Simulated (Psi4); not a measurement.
**BiH2F (SMILES [H][Bi]([H])[F]) at HF/def2-TZVPP (density fitting, core potential)**

Aim: the energy change on altering one bond length of BiH2F at HF/def2-TZVPP (density fitting, core potential), from 2 runs. 

The results are computed with Psi4 1.11.

4 further runs of the same task are left out: 3 that didn't finish, 1 set aside as unsound or not needed.

## (1) The structure to begin with

BiH2F has 4 atoms, charge 0, and is taken as a singlet. SMILES: `[H][Bi]([H])[F]`. Geometry: a GFN2-xTB relaxation, a rough one for these elements and not checked as a minimum.

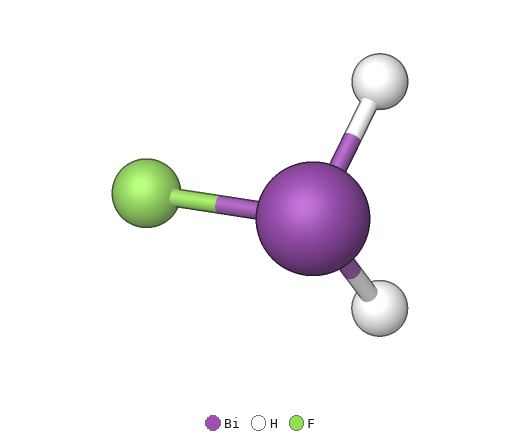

The structure, seen from a chosen angle (bismuth purple, hydrogen white, fluorine green).

## (2) Energy and one-electron properties at HF/def2-TZVPP (density fitting, core potential)

The input, job.in:

```
memory 1600 MB

molecule geom {
  0 1
  Bi     0.030400     0.066290     0.814470
  H      1.463220     0.046060    -0.222010
  H     -0.640490     1.312350    -0.245560
  F     -0.853130    -1.424700    -0.346900
}

set {
  scf_type df
}

energy_value, wavefunction = energy('scf/def2-TZVPP', return_wfn=True)
oeprop(wavefunction, 'WIBERG_LOWDIN_INDICES', 'ESP_AT_NUCLEI', 'LOWDIN_CHARGES')
```

Command:

```console
$ psi4 job.in job.out -n 1
```

job.out:

```text
[...]
    !!!  WARNING: ECP capability is in beta. Please check occupations closely.  !!!
[...]
  Running in c1 symmetry.
[...]
  Nuclear repulsion =   69.954017676006416
[...]
  Multiplicity = 1
[...]
  Nalpha       = 17
  Nbeta        = 17
[...]
    Number of basis functions: 109
[...]
   @DF-RHF iter   1:  -314.06503872665940   -2.35080e+00   5.12889e-03 ADIIS/DIIS
[...]
   @DF-RHF iter   9:  -314.18974986213061   -3.87876e-08   3.23208e-07 DIIS
[...]
    Orbital Energies [Eh]
    ---------------------
    Doubly Occupied:
       1A    -26.204025     2A     -6.724314     3A     -4.305816
       4A     -4.301864     5A     -4.297906     6A     -1.483162
       7A     -1.361197     8A     -1.355809     9A     -1.355392
      10A     -1.350455    11A     -1.347861    12A     -0.792378
      13A     -0.570469    14A     -0.569868    15A     -0.546952
      16A     -0.450918    17A     -0.396844
[...]
  @DF-RHF Final Energy:  -314.18974986213061
   => Energetics <=
    Nuclear Repulsion Energy =             69.9540176760064156
    One-Electron Energy =                -653.4571363206955539
    Two-Electron Energy =                 269.3133687825585412
    Total Energy =                       -314.1897498621306113
[...]
 Multipole Moments:
 ------------------------------------------------------------------------------------
     Multipole            Electronic (a.u.)      Nuclear  (a.u.)        Total (a.u.)
 ------------------------------------------------------------------------------------
 L = 1.  Multiply by 2.5417464519 to convert [e a0] to [Debye]
 Dipole X            :          9.7377312           -9.1121442            0.6255870
 Dipole Y            :         16.5375322          -15.4735043            1.0640278
 Dipole Z            :         18.1825668          -16.9598178            1.2227490
 Magnitude           :                                                    1.7374204
[...]
```

Run time: 4.2 s. Hardware: 1 thread of AMD EPYC 7R43 (Zen 3), shared host; peak memory 0.23 GiB.

Atomic charges (e):

```csv
atom,Löwdin
Bi1,+0.802
H2,-0.165
H3,-0.165
F4,-0.472
```

## (3) The distorted shape, same level

The input, bifh2.xyz:

```xyz
4
BiFH2
Bi     0.701275    -1.179743     1.874477
H      2.134095    -1.199973     0.837997
H     -0.640490     1.312350    -0.245560
F     -0.182255    -2.670733     0.713107
```

The input, calc.py:

```python
import psi4

psi4.set_memory(1600000000)
psi4.set_num_threads(1)
psi4.core.set_output_file('output.dat', False)

with open('bifh2.xyz') as f:
    atoms = ''.join(f.readlines()[2:])
m = psi4.geometry('0 1\n' + atoms + '')

psi4.set_options({
    'reference': 'rhf',
    'scf_type': 'df',
})

E, wfn = psi4.energy('scf/def2-TZVPP', return_wfn=True)
psi4.oeprop(wfn, 'WIBERG_LOWDIN_INDICES', 'ESP_AT_NUCLEI', 'LOWDIN_CHARGES')
print('E =', round(E, 9))
```

Command:

```console
$ python calc.py
```

output.dat:

```text
[...]
    !!!  WARNING: ECP capability is in beta. Please check occupations closely.  !!!
[...]
  Running in c1 symmetry.
[...]
  Nuclear repulsion =   65.854301349364519
[...]
  Multiplicity = 1
[...]
  Nalpha       = 17
  Nbeta        = 17
[...]
    Number of basis functions: 109
[...]
   @DF-RHF iter   1:  -313.77382996347973   -2.20420e+00   5.70791e-03 ADIIS/DIIS
[...]
   @DF-RHF iter   9:  -314.03841600055335   -2.57647e-07   8.19306e-07 DIIS
[...]
    Orbital Energies [Eh]
    ---------------------
    Doubly Occupied:
       1A    -26.237770     2A     -6.780438     3A     -4.360700
       4A     -4.359217     5A     -4.352973     6A     -1.516394
       7A     -1.414724     8A     -1.412362     9A     -1.407219
      10A     -1.405209    11A     -1.398282    12A     -0.803722
      13A     -0.600993    14A     -0.593534    15A     -0.571886
      16A     -0.451989    17A     -0.286326
[...]
  @DF-RHF Final Energy:  -314.03841600055335
   => Energetics <=
    Nuclear Repulsion Energy =             65.8543013493645191
    One-Electron Energy =                -643.8776677421964223
    Two-Electron Energy =                 263.9849503922785630
    Total Energy =                       -314.0384160005533545
[...]
 Multipole Moments:
 ------------------------------------------------------------------------------------
     Multipole            Electronic (a.u.)      Nuclear  (a.u.)        Total (a.u.)
 ------------------------------------------------------------------------------------
 L = 1.  Multiply by 2.5417464519 to convert [e a0] to [Debye]
 Dipole X            :         11.5020023          -10.1910337            1.3109686
 Dipole Y            :         13.2939412          -13.4696557           -0.1757145
 Dipole Z            :         20.7766936          -18.6645026            2.1121910
 Magnitude           :                                                    2.4921607
[...]
```

The script printed:

```text
E = -314.038416001
```

It took 4.2 s on 1 thread of AMD EPYC 7R43 (Zen 3), shared host; peak memory 0.22 GiB.

Atomic charges (e):

```csv
atom,Löwdin
Bi1,+0.844
H2,-0.165
H3,-0.224
F4,-0.455
```

## (4) Outcome

Level: HF/def2-TZVPP (density fitting, core potential).

```
                                                          quantity          value
                                         first shape: total energy  -314.18975 Eh
                                        first shape: dipole moment         4.42 D
                                          first shape: HOMO energy      -10.80 eV
                                          first shape: LUMO energy        0.94 eV
                                        first shape: HOMO–LUMO gap       11.74 eV
                                     distorted shape: total energy  -314.03842 Eh
                                    distorted shape: dipole moment         6.33 D
                                      distorted shape: HOMO energy       -7.79 eV
                                      distorted shape: LUMO energy       -1.89 eV
                                    distorted shape: HOMO–LUMO gap        5.90 eV
energy change with the Bi1–H3 bond stretched from 1.768 to 3.536 Å       4.118 eV
```

One bond (distorted shape) is far stretched, which a spin-restricted single reference describes badly; a broken-symmetry solution may lie lower. With the Bi1–H3 bond stretched from 1.768 to 3.536 Å the energy rises by 4.12 eV (397 kJ/mol). The first shape isn't relaxed at this level, so the change isn't measured from a minimum. A restricted reference can't describe the breaking bond well at this length.
